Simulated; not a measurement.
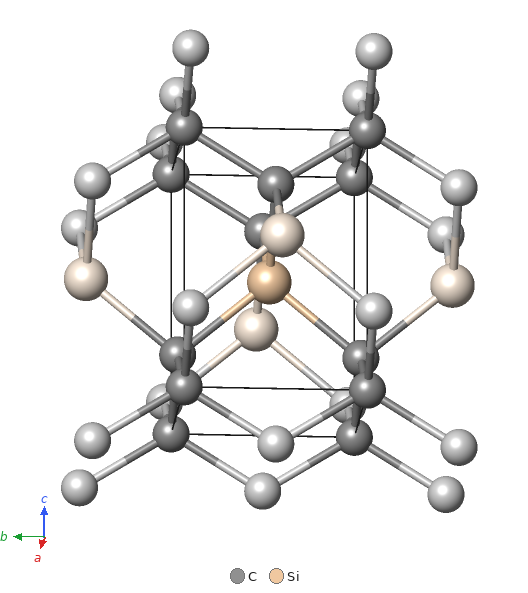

The figure gives a ball-and-stick picture of the atoms, viewed from a general direction. The wireframe shows the conventional unit cell. Bonded atoms from the next cells complete the picture, in fainter colours.

SiC3, space group P-4m2 (No. 115), a = 2.80 Å, b = 2.80 Å, c = 4.09 Å, α = 90.00°, β = 90.00°, γ = 90.00°.

Results below were computed with difference of finished runs, DFT, HSE06, plane waves, PAW; the settings were a basis cut at 420 eV.

Question: Does it come out as a metal, or with a gap?

Answer: A semiconductor at this level, with a gap of 2.33 eV.

The structure comes from a structure type filled with these elements by a generator (whether the compound takes this form wasn't checked). Earlier steps of the study may have refined or changed the cell and positions. It went into a calculation with the program.
